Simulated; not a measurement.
# Nickel, beta-Sn type under BLYP: structure, energy and stiffness

Aim: take nickel in the beta-Sn type structure, relax it, solve it on a dense k-mesh, then scale the cell to 7 volumes from 88 to 112 % of the relaxed one and try a fit of the equation of state. The start is ferromagnetic. The k-meshes are 15×15×10 for the relaxation; 22×22×21 for the dense run; 15×15×14 for the volumes.

Computed with an electronic-structure code (DFT BLYP, plane waves (420 eV) with PAW, scalar-relativistic; the PAW data stem from PBE, with regenerated cores, unless a step says otherwise).

## 1. Starting point

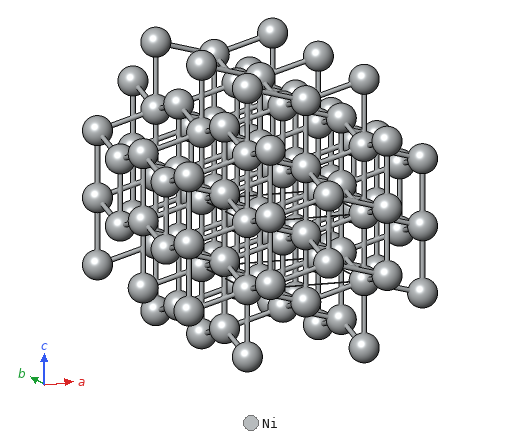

Start, viewed slightly off an axis; nickel light grey. 1×2×2 conventional cells are drawn; the run uses a primitive one. Any atoms on the faces are drawn again on the opposite ones, and bonded neighbours outside are added.

Structure file:

```xyz
2
Lattice="-2.1911 2.1911 1.1963 2.1911 -2.1911 1.1963 2.1911 2.1911 -1.1963" Properties=species:S:1:pos:R:3 pbc="T T T"
Ni    0.0000    0.0000    0.0000
Ni    0.0000    2.1911    0.5982
```

Starting moments (μB): +0.8 ×2.

## 2. Geometry optimisation

input.yaml reads:

```yaml
crystal:
  lattice:
    - [-2.1910720922, 2.1910720922, 1.1963253623]
    - [2.1910720922, -2.1910720922, 1.1963253623]
    - [2.1910720922, 2.1910720922, -1.1963253623]
  atoms:
    - { symbol: Ni, position: [0.0, 0.0, 0.0], spin: 0.8 }
    - { symbol: Ni, position: [0.75, 0.25, 0.5], spin: 0.8 }
hamiltonian:
  xc: blyp
  pseudopotentials:
    kind: paw
    paw:
      Ni: "pseudopotentials/Ni.paw"
basis:
  ecutwfc: 420
  fft_grid_basis: typed
kpoints:
  mp_grid: { grid: [15, 15, 10], shift: [0, 0, 0] }
magnetization:
  spin_polarized: true
scf:
  occupations: { method: fermi_dirac, width: 0.05 }
relax:
  max_steps: 60
  f_tol: 0.01
  cell: {}
```

Started as:

```console
$ dft run input.yaml --threads 2 --pin off --max-ram 5120MiB --backend cpu --events-out ev --progress --plain --runs-dir out
```

The log of the run:

```text
Warning: crystal.symmetry: narrowed to the stabiliser of the k-point mesh — unitary ops 16 → 4; excluded 12 operations that carry a point of the 15×15×10 mesh (shift [0, 0, 0]) off the mesh (the run samples exactly the mesh kpoints.mp_grid names, as under crystal.symmetry.detect: false, and its converged state has the mesh's symmetry, not the crystal's; ε∞, the Born charges and the force constants of a linear response (`dielectric:` by the response, `phonons.method: dfpt`) are averaged over those of the crystal's operations that the state keeps within a tolerance, where `mesh_tensors`, `unaveraged_element` or `gamma_mean_max_change_ev_ang2` stands beside them; a row that `dielectric.field_direction` solves alone is averaged likewise, with nothing beside; a Γ-centred mesh of equal divisions is mapped onto itself by every operation and keeps the whole group, as does a half-shifted one under kpoints.further_shifts: images)
Warning: RAYON_NUM_THREADS=2 ignored (pool sized by the plan → 2); use --threads N
Engine: dft, x86_64-unknown-linux-gnu
Pseudopotentials: kind: paw
Pseudopotential: Ni, paw, valence charge 18, recommended cutoff 420 eV (normal), <dir>
Functional definition: BLYP
  parameter beta = 0.0042
  parameter a = 0.04918
  parameter b = 0.132
  parameter c = 0.2533
  parameter d = 0.349
  exchange = b88_x(beta = beta)
  correlation = lyp_c(a = a, b = b, c = c, d = d)
Crystal: 2 atoms, lattice volume = 22.973 Å³
Basis set: ecut = 420 eV, 451 PW (Γ), exchange–correlation on 48×48×48 points (8 copies of the dense FFT grid, shifted against one another)
Bands: 23, of which v1, the nominal top of the filled ones, is band 18 counted from 1 (17 counted from 0)
Symmetry: 4 space group operations
k-points: 608 of 2250
Non-local potential: Ni, projectors of the file, l = 0: 3, l = 1: 2, l = 2: 3, l = 3: 1
PAW form: soft (Blöchl's): semilocal exchange-correlation on the pseudo side does not see the compensation charge
PAW frozen core: Ni, regenerated for the run's functional, and the local potential with it (the file was generated under x = pbe(κ = 0.804, μ = 0.2195149727645171), c = pbe(β = 0.06672455060314922))
PAW one-centre angular grid: Ni, 590 points (default); XC on 64 Gauss nodes
Initial density: superposition of atomic densities (chi_scale 0.1, normalization cell)
Starting moments: Σ|m| = 1.6 μB on 2 of 2 sites
Initial wavefunctions: pseudopotential atomic-orbital guess
Functional: x = b88, c = lyp
iter 1 solved again at ethr=6.30e-4 eV; its pass at ethr=3.10e-3 eV (dr2=2.27e-1 eV) is discarded
SCF iter   1: F=—  HF=-11693.017416 eV  |F-HF|=—  |Δ(HF+E_count)|=         —  Δρ=3.99e-2 (↑1.14e-2 ↓3.99e-2)  dr2=2.28e-1  dr2_m=7.10e-2  M=1.584 μB ∫|m|=1.643 μB  β_m=0.30  ethr=6.30e-4  ⟨swp⟩=1.0  Hψ=143547  notcnv=0
Mixer restart at iter 1: flushing history
preconditioner: auto → none  [metal: Δε(μ)=0.000 eV  Ē_g=8.740 eV  σ=0.050 eV  W_gap=0.00  n_scr=8 (ndim 8)  ℏωp=34.6 eV  f_vac=0.000  D(μ)=3.68/eV (n_scr^D=54)  sad-step TF]
SCF iter   2: F=—  HF=-11693.618635 eV  |F-HF|=—  |Δ(HF+E_count)|=         —  Δρ=2.53e-2 (↑2.53e-2 ↓1.07e-2)  dr2=9.87e-2  dr2_m=2.94e-2  M=1.544 μB ∫|m|=1.617 μB  β_m=0.30  ethr=6.30e-4  ⟨swp⟩=2.1  Hψ=44294  notcnv=0
Mixer restart at iter 2: flushing history
SCF iter   3: F=—  HF=-11694.444813 eV  |F-HF|=—  |Δ(HF+E_count)|=   8.26e-1  Δρ=1.27e-2 (↑1.27e-2 ↓9.67e-3)  dr2=4.90e-2  dr2_m=4.88e-3  M=1.474 μB ∫|m|=1.559 μB  β_m=0.54  ethr=2.74e-4  ⟨swp⟩=2.5  Hψ=50702  notcnv=0
SCF iter   4: F=—  HF=-11695.541053 eV  |F-HF|=—  |Δ(HF+E_count)|=    1.10e0  Δρ=1.94e-2 (↑5.27e-3 ↓1.94e-2)  dr2=7.94e-2  dr2_m=1.42e-2  M=1.323 μB ∫|m|=1.428 μB  β_m=0.40  ethr=1.36e-4  ⟨swp⟩=2.7  Hψ=50704  notcnv=0  defer=10
SCF iter   5: F=-11695.613724 eV  HF=-11695.803777 eV  |F-HF|=1.90e-1  |Δ(HF+E_count)|=   2.63e-1  Δρ=2.28e-2 (↑2.28e-2 ↓1.24e-2)  dr2=1.44e-1  dr2_m=6.33e-3  M=1.246 μB ∫|m|=1.354 μB  β_m=0.77  ethr=1.36e-4  ⟨swp⟩=3.0  Hψ=67674  notcnv=0  defer=194
SCF iter   6: F=-11695.748366 eV  HF=-11695.746441 eV  |F-HF|=1.93e-3  |Δ(HF+E_count)|=   5.73e-2  Δρ=7.88e-3 (↑1.41e-3 ↓7.88e-3)  dr2=1.02e-2  dr2_m=2.83e-3  M=1.224 μB ∫|m|=1.328 μB  β_m=0.89  ethr=1.36e-4  ⟨swp⟩=2.7  Hψ=55910  notcnv=0  defer=206
SCF iter   7: F=-11695.753604 eV  HF=-11695.753399 eV  |F-HF|=2.05e-4  |Δ(HF+E_count)|=   6.96e-3  Δρ=1.09e-3 (↑2.88e-4 ↓1.09e-3)  dr2=1.26e-4  dr2_m=8.82e-5  M=1.191 μB ∫|m|=1.292 μB  β_m=0.92  ethr=2.83e-5  ⟨swp⟩=2.2  Hψ=48598  notcnv=0  defer=206
SCF iter   8: F=-11695.753662 eV  HF=-11695.753664 eV  |F-HF|=2.23e-6  |Δ(HF+E_count)|=   2.65e-4  Δρ=1.90e-4 (↑1.90e-4 ↓1.21e-4)  dr2=1.92e-6  dr2_m=4.82e-6  M=1.183 μB ∫|m|=1.283 μB  β_m=0.94  ethr=3.51e-7  ⟨swp⟩=2.0  Hψ=42011  notcnv=0  defer=206
SCF iter   9: F=-11695.753663 eV  HF=-11695.753664 eV  |F-HF|=5.82e-7  |Δ(HF+E_count)|=   4.43e-7  Δρ=3.33e-5 (↑2.48e-5 ↓3.33e-5)  dr2=7.59e-7  dr2_m=8.63e-8  M=1.182 μB ∫|m|=1.282 μB  β_m=0.84  ethr=5.34e-9  ⟨swp⟩=2.0  Hψ=48450  notcnv=0  defer=206
SCF iter  10: F=-11695.753663 eV  HF=-11695.753663 eV  |F-HF|=6.70e-8  |Δ(HF+E_count)|=   3.22e-7  Δρ=2.51e-5 (↑2.51e-5 ↓1.49e-5)  dr2=2.12e-7  dr2_m=7.67e-9  M=1.182 μB ∫|m|=1.282 μB  β_m=0.87  ethr=2.11e-9  ⟨swp⟩=2.0  Hψ=40021  notcnv=0  defer=206
SCF iter  11: F=-11695.753663 eV  HF=-11695.753663 eV  |F-HF|=1.28e-9  |Δ(HF+E_count)|=   4.36e-8  Δρ=6.49e-6 (↑1.37e-6 ↓6.49e-6)  dr2=3.97e-9  dr2_m=2.95e-9  M=1.182 μB ∫|m|=1.282 μB  β_m=0.93  ethr=5.90e-10  ⟨swp⟩=2.1  Hψ=38042  notcnv=0  defer=206
SCF iter  12: F=-11695.753663 eV  HF=-11695.753663 eV  |F-HF|=1.82e-12  |Δ(HF+E_count)|=   1.01e-9  Δρ=3.97e-7 (↑3.20e-7 ↓3.97e-7)  dr2=9.62e-12  dr2_m=1.79e-11  M=1.182 μB ∫|m|=1.282 μB  ethr=1.10e-11  ⟨swp⟩=2.0  Hψ=86680  notcnv=0
at 1 of the mixer's solves, the last at iteration 4, it left a direction of its history that read negative out of its fit and stepped the other way along it
SCF 1 converged in 12 iterations: F = -11695.753663 eV  dr2 = 9.62e-12
relax step   1: F+E_penalty+E_count = -11695.75366336 eV  Δ(F+E_penalty+E_count) = +0.000e0 eV  max|allowed force component| = 2.512e-5 eV/Å  Δτ_max = 0.0000 Å  P = +16.266 GPa  Ω = 22.973 Å³  (12 SCF iters, dr2 threshold 1.00e-7 eV, accepted)
[... from here on, the SCF cycles and remarks between the steps are left out ...]
relax step   2: F+E_penalty+E_count = -11695.83129920 eV  Δ(F+E_penalty+E_count) = -7.764e-2 eV  max|allowed force component| = 3.913e-5 eV/Å  Δτ_max = 0.0000 Å  P = +7.871 GPa  Ω = 24.019 Å³  energy of the carried Pulay correction = -4.462e-4 eV  (8 SCF iters, dr2 threshold 2.00e-7 eV, accepted)
relax step   3: F+E_penalty+E_count = -11695.85989561 eV  Δ(F+E_penalty+E_count) = -2.860e-2 eV  max|allowed force component| = 6.062e-4 eV/Å  Δτ_max = 0.0000 Å  P = +0.993 GPa  Ω = 25.090 Å³  energy of the carried Pulay correction = -8.827e-4 eV  (10 SCF iters, dr2 threshold 2.00e-7 eV, accepted)
relax step   4: F+E_penalty+E_count = -11695.86041430 eV  Δ(F+E_penalty+E_count) = -5.187e-4 eV  max|allowed force component| = 7.919e-4 eV/Å  Δτ_max = 0.0001 Å  P = +0.076 GPa  Ω = 25.252 Å³  energy of the carried Pulay correction = -9.474e-4 eV  (8 SCF iters, dr2 threshold 2.00e-7 eV, accepted)
relax step   5: F+E_penalty+E_count = -11695.86041843 eV  Δ(F+E_penalty+E_count) = -4.136e-6 eV  max|allowed force component| = 9.776e-4 eV/Å  Δτ_max = 0.0001 Å  P = -0.007 GPa  Ω = 25.267 Å³  energy of the carried Pulay correction = -9.533e-4 eV  (6 SCF iters, dr2 threshold 4.25e-8 eV, accepted)
relax step   6: F+E_penalty+E_count = -11695.86043400 eV  Δ(F+E_penalty+E_count) = -1.557e-5 eV  max|allowed force component| = 2.394e-3 eV/Å  Δτ_max = 0.0007 Å  P = -0.058 GPa  Ω = 25.276 Å³  energy of the carried Pulay correction = -9.567e-4 eV  (7 SCF iters, dr2 threshold 7.35e-9 eV, accepted)
relax step   7: F+E_penalty+E_count = -11695.86067775 eV  Δ(F+E_penalty+E_count) = -2.437e-4 eV  max|allowed force component| = 6.881e-3 eV/Å  Δτ_max = 0.0023 Å  P = -0.160 GPa  Ω = 25.293 Å³  energy of the carried Pulay correction = -9.635e-4 eV  (7 SCF iters, dr2 threshold 6.25e-8 eV, accepted)
relax step   8: F+E_penalty+E_count = -11695.88330380 eV  Δ(F+E_penalty+E_count) = -2.263e-2 eV  max|allowed force component| = 5.561e-2 eV/Å  Δτ_max = 0.0258 Å  P = -0.932 GPa  Ω = 25.324 Å³  energy of the carried Pulay correction = -9.756e-4 eV  (9 SCF iters, dr2 threshold 2.00e-7 eV, accepted)
relax step   9: F+E_penalty+E_count = -11695.92663310 eV  Δ(F+E_penalty+E_count) = -4.333e-2 eV  max|allowed force component| = 8.925e-2 eV/Å  Δτ_max = 0.0192 Å  P = -1.677 GPa  Ω = 25.219 Å³  energy of the carried Pulay correction = -9.345e-4 eV  (9 SCF iters, dr2 threshold 2.00e-7 eV, accepted)
relax step  10: F+E_penalty+E_count = -11695.97702014 eV  Δ(F+E_penalty+E_count) = -5.039e-2 eV  max|allowed force component| = 6.790e-2 eV/Å  Δτ_max = 0.0160 Å  P = -1.743 GPa  Ω = 24.916 Å³  energy of the carried Pulay correction = -8.142e-4 eV  (8 SCF iters, dr2 threshold 2.00e-7 eV, accepted)
relax step  11: F+E_penalty+E_count = -11696.03434663 eV  Δ(F+E_penalty+E_count) = -5.733e-2 eV  max|allowed force component| = 2.056e-3 eV/Å  Δτ_max = 0.0064 Å  P = -1.302 GPa  Ω = 24.457 Å³  energy of the carried Pulay correction = -6.298e-4 eV  (8 SCF iters, dr2 threshold 2.00e-7 eV, accepted)
relax step  12: F+E_penalty+E_count = -11696.09701377 eV  Δ(F+E_penalty+E_count) = -6.267e-2 eV  max|allowed force component| = 4.512e-2 eV/Å  Δτ_max = 0.0021 Å  P = -1.075 GPa  Ω = 23.947 Å³  energy of the carried Pulay correction = -4.208e-4 eV  (8 SCF iters, dr2 threshold 2.00e-7 eV, accepted)
relax step  13: F+E_penalty+E_count = -11696.12707430 eV  Δ(F+E_penalty+E_count) = -3.006e-2 eV  max|allowed force component| = 2.565e-2 eV/Å  Δτ_max = 0.0085 Å  P = +1.117 GPa  Ω = 23.236 Å³  energy of the carried Pulay correction = -1.203e-4 eV  (9 SCF iters, dr2 threshold 2.00e-7 eV, accepted)
relax step  14: F+E_penalty+E_count = -11696.12794239 eV  Δ(F+E_penalty+E_count) = -8.681e-4 eV  max|allowed force component| = 7.088e-3 eV/Å  Δτ_max = 0.0020 Å  P = -0.665 GPa  Ω = 23.411 Å³  energy of the carried Pulay correction = -1.963e-4 eV  (8 SCF iters, dr2 threshold 2.00e-7 eV, accepted)
relax step  15: F+E_penalty+E_count = -11696.12844919 eV  Δ(F+E_penalty+E_count) = -5.068e-4 eV  max|allowed force component| = 6.733e-4 eV/Å  Δτ_max = 0.0016 Å  P = +0.302 GPa  Ω = 23.348 Å³  energy of the carried Pulay correction = -1.689e-4 eV  (7 SCF iters, dr2 threshold 2.00e-7 eV, accepted)
relax step  16: F+E_penalty+E_count = -11696.12845882 eV  Δ(F+E_penalty+E_count) = -9.629e-6 eV  max|allowed force component| = 3.307e-4 eV/Å  Δτ_max = 0.0001 Å  P = -0.107 GPa  Ω = 23.386 Å³  energy of the carried Pulay correction = -1.852e-4 eV  (6 SCF iters, dr2 threshold 2.00e-7 eV, accepted)
relax step  17: F+E_penalty+E_count = -11696.12847405 eV  Δ(F+E_penalty+E_count) = -1.523e-5 eV  max|allowed force component| = 3.574e-5 eV/Å  Δτ_max = 0.0001 Å  P = +0.002 GPa  Ω = 23.375 Å³  energy of the carried Pulay correction = -1.805e-4 eV  (6 SCF iters, dr2 threshold 1.26e-7 eV, accepted)
relax step  18: F+E_penalty+E_count = -11696.21482006 eV  Δ(F+E_penalty+E_count) = -8.635e-2 eV  max|allowed force component| = 9.000e-3 eV/Å  Δτ_max = 0.0000 Å  P = +5.956 GPa  Ω = 23.375 Å³  stress off target by 1.20e1 GPa  SCF on the basis re-selected at this cell (its energy is not comparable with the rows above)  (11 SCF iters)
relax step  19: F+E_penalty+E_count = -11696.25487945 eV  Δ(F+E_penalty+E_count) = -4.006e-2 eV  max|allowed force component| = 5.114e-2 eV/Å  Δτ_max = 0.0011 Å  P = +2.781 GPa  Ω = 23.749 Å³  energy of the carried Pulay correction = -1.593e-4 eV  (9 SCF iters, dr2 threshold 2.00e-7 eV, accepted)
relax step  20: F+E_penalty+E_count = -11696.26869232 eV  Δ(F+E_penalty+E_count) = -1.381e-2 eV  max|allowed force component| = 9.904e-4 eV/Å  Δτ_max = 0.0034 Å  P = +0.234 GPa  Ω = 24.100 Å³  energy of the carried Pulay correction = -3.532e-4 eV  (8 SCF iters, dr2 threshold 2.00e-7 eV, accepted)
relax step  21: F+E_penalty+E_count = -11696.26905392 eV  Δ(F+E_penalty+E_count) = -3.616e-4 eV  max|allowed force component| = 3.839e-4 eV/Å  Δτ_max = 0.0000 Å  P = -0.014 GPa  Ω = 24.129 Å³  energy of the carried Pulay correction = -3.684e-4 eV  (8 SCF iters, dr2 threshold 2.00e-7 eV, accepted)
relax step  22: F+E_penalty+E_count = -11696.26905849 eV  Δ(F+E_penalty+E_count) = -4.568e-6 eV  max|allowed force component| = 1.608e-5 eV/Å  Δτ_max = 0.0000 Å  P = -0.002 GPa  Ω = 24.126 Å³  energy of the carried Pulay correction = -3.662e-4 eV  (4 SCF iters, dr2 threshold 1.08e-8 eV, accepted)
relax step  23: F+E_penalty+E_count = -11696.27020773 eV  Δ(F+E_penalty+E_count) = -1.149e-3 eV  max|allowed force component| = 4.523e-4 eV/Å  Δτ_max = 0.0000 Å  P = +0.100 GPa  Ω = 24.126 Å³  stress off target by 1.70e-1 GPa  SCF on the basis re-selected at this cell (its energy is not comparable with the rows above)  (12 SCF iters)
relax step  24: F+E_penalty+E_count = -11696.27029666 eV  Δ(F+E_penalty+E_count) = -8.892e-5 eV  max|allowed force component| = 6.135e-5 eV/Å  Δτ_max = 0.0000 Å  P = +0.008 GPa  Ω = 24.140 Å³  energy of the carried Pulay correction = -6.178e-6 eV  (7 SCF iters, dr2 threshold 7.25e-8 eV, accepted)
relax step  25: F+E_penalty+E_count = -11696.27030157 eV  Δ(F+E_penalty+E_count) = -4.914e-6 eV  max|allowed force component| = 9.190e-4 eV/Å  Δτ_max = 0.0001 Å  P = +0.005 GPa  Ω = 24.141 Å³  energy of the carried Pulay correction = -6.629e-6 eV  (9 SCF iters, accepted)
relax step  26: F+E_penalty+E_count = -11696.27030912 eV  Δ(F+E_penalty+E_count) = -7.547e-6 eV  max|allowed force component| = 9.223e-4 eV/Å  Δτ_max = 0.0000 Å  P = +0.006 GPa  Ω = 24.141 Å³  stress off target by 1.54e-2 GPa  SCF on the basis re-selected at this cell (its energy is not comparable with the rows above)  (9 SCF iters)
basis re-selected at this cell: Δ(F+E_penalty+E_count) = -7.547e-6 eV, ΔP = +0.000 GPa vs the last step (what re-selecting the basis moved, of the pressure what is left beyond the Pulay correction that the steps carried, after the strain that the cell walked since its last selection, with what the two solves' SCF thresholds leave and, on support functions, any second-order correction that the steps lacked; it is no measure of the basis error at this ecutwfc). This SCF's stress stands 1.54e-2 GPa from its target on what of the cell is left free (relax.cell.stress_tol is 5.00e-2 GPa) and its largest allowed force component is 9.22e-4 eV/Å (relax.f_tol is 1.00e-2 eV/Å): within both
SCF converged after 9 iterations
Magnetization: 1.3133 μB (18.6566 up, 17.3434 down)
Absolute magnetization: 1.4776 μB (∫|ρ↑−ρ↓|, with the PAW one-centre terms)
Spin contamination: 0.0147 ħ² per cell (⟨S²⟩ above its minimum at these occupations)
Per-site moments (μB) at R_I (Å): [(0.6937850400092537, 1.0075472895337616), (0.6937850400092533, 1.0075472895337616)]
Free energy (F): -11696.270309 eV
Harris-Foulkes:  -11696.270309 eV  (|F-HF|=1.82e-12)
Internal energy: -11696.241510 eV  (E = F + TS)
E sigma→0 (E₀):  -11696.255910 eV
Entropy (-TS):   -0.028799 eV (-14.399 meV/atom)
Fermi energy:    16.346735 eV
--- Per-component energies (eV) ---
  E_band       = -625.170590
  E_kinetic    = 565.064772
  E_local      = -7324.335776  (includes V_loc(G=0)·N_el)
  E_nonlocal   = 1265.407654
  E_hartree    = 3067.606195
  E_xc         = -165.297508
  E_vxc        = -212.612830  (∫ρ·V_xc dr)
  E_paw        = -3284.445407  (= ΣΔE_a)
  E_vpaw       = -1053.907642  (= ΣTr[D̂ρ^β])
  E_aug_tail   = 0.000903  (compensation charges beyond the density's cutoff)
  E_ewald      = -5820.250018
  E_core_change = 0.007674  (= ΣΔE_core)
  E_smearing   = -0.028799  (= −TS)
  E_closure    = -0.000000  (closes the sum)
  Σ components = -11696.270309   (vs F -11696.270309, Δ=0.00e0)
--- Forces (eV/Å), atoms counted from 1 ---
  atom   1  Ni     0.00092232    -0.00092232     0.00000000
  atom   2  Ni    -0.00092232     0.00092232     0.00000000
  max |Σ_I F_I| component: 0.00e0 eV/Å
--- Stress (GPa, compression-positive) ---
        0.006817       0.008543       0.000606
        0.008543       0.006817       0.000606
        0.000606       0.000606       0.004135
  P = ⅓ Tr σ = 0.0059 GPa (0.059 kbar)
--- Relaxed structure (23 steps of the walk, 23 accepted, 3 SCFs on fresh bases) ---
  F+E_penalty+E_count = -11696.27030912 eV   max|allowed force component| = 9.223e-4 eV/Å   (the final SCF, on the basis selected at the relaxed cell)
  cell:  # Å, volume = 24.1412 Å³
    - [-2.5617280938140943, 2.9346331468574385, 1.2143369667083563]
    - [2.9346331468574385, -2.5617280938140943, 1.2143369667083563]
    - [1.7268926930810804, 1.7268926930810804, -0.531360679059663]
  atoms:
    - { symbol: Ni, position: [0.009995630523868156, -0.009995630523868156, 0.0] }
    - { symbol: Ni, position: [0.7400043694761317, 0.2599956305238682, 0.5] }
```

It took 7.4 min on 2 threads of Intel Xeon Platinum 8488C (Sapphire Rapids), shared host; peak memory 0.79 GiB.

The steps of the relaxation:

| step | energy change (meV/atom) | largest force (eV/Å) | pressure (GPa) | volume (Å³/atom) |
| --- | --- | --- | --- | --- |
| 1 | 0.00 | 0.0000 | 16.27 | 11.487 |
| 2 | -38.82 | 0.0000 | 7.87 | 12.010 |
| 3 | -53.12 | 0.0006 | 0.99 | 12.545 |
| 4 | -53.38 | 0.0008 | 0.08 | 12.626 |
| 5 | -53.38 | 0.0010 | -0.01 | 12.634 |
| 6 | -53.39 | 0.0024 | -0.06 | 12.638 |
| 7 | -53.51 | 0.0069 | -0.16 | 12.647 |
| 8 | -64.82 | 0.0556 | -0.93 | 12.662 |
| 9 | -86.48 | 0.0892 | -1.68 | 12.610 |
| 10 | -111.68 | 0.0679 | -1.74 | 12.458 |
| 11 | -140.34 | 0.0021 | -1.30 | 12.229 |
| 12 | -171.68 | 0.0451 | -1.08 | 11.974 |
| 13 | -186.71 | 0.0256 | 1.12 | 11.618 |
| 14 | -187.14 | 0.0071 | -0.66 | 11.706 |
| 15 | -187.39 | 0.0007 | 0.30 | 11.674 |
| 16 | -187.40 | 0.0003 | -0.11 | 11.693 |
| 17 | -187.41 | 0.0000 | 0.00 | 11.687 |
| 18 | -230.58 | 0.0090 | 5.96 | 11.687 |
| 19 | -250.61 | 0.0511 | 2.78 | 11.875 |
| 20 | -257.51 | 0.0010 | 0.23 | 12.050 |
| 21 | -257.70 | 0.0004 | -0.01 | 12.064 |
| 22 | -257.70 | 0.0000 | 0.00 | 12.063 |
| 23 | -258.27 | 0.0005 | 0.10 | 12.063 |
| 24 | -258.32 | 0.0001 | 0.01 | 12.070 |
| 25 | -258.32 | 0.0009 | 0.01 | 12.071 |
| 26 | -258.32 | 0.0009 | 0.01 | 12.071 |

Steps that repeat a cell are solved on a basis chosen anew, so their changes of energy are no gain of the relaxation.

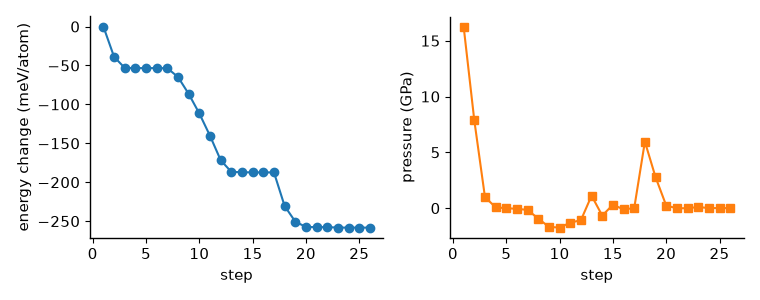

Energy and pressure over the accepted steps.

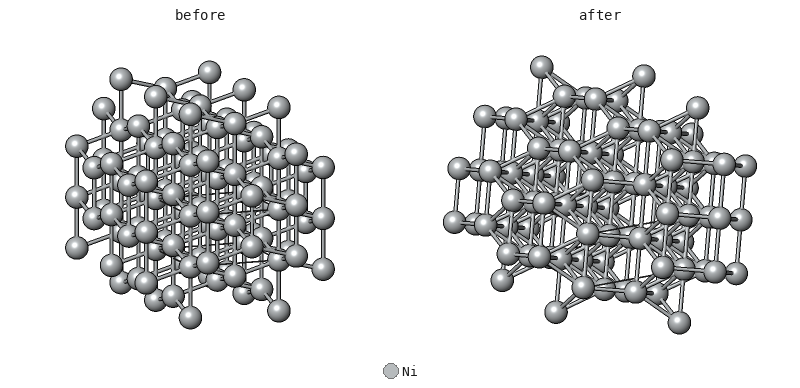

The structure before (left) and after (right), drawn at the same scale. The cells drawn are those of the first picture.

The cell of the run, before and after:

|  | before | after | change |
| --- | --- | --- | --- |
| a (Å) | 3.322 | 4.080 | +22.8 % |
| b (Å) | 3.322 | 4.080 | +22.8 % |
| c (Å) | 3.322 | 2.499 | -24.8 % |
| α (°) | 97.45 | 90.01 | -7.6 % |
| β (°) | 97.45 | 90.01 | -7.6 % |
| γ (°) | 137.78 | 144.54 | +4.9 % |
| volume (Å³/atom) | 11.487 | 12.071 | +5.1 % |
| shortest distance (Å) | 2.271 | 2.443 | +7.5 % |
| space group (spins left aside) | I4_1/amd | Cmcm | changed |

[end of part 1 of 2]
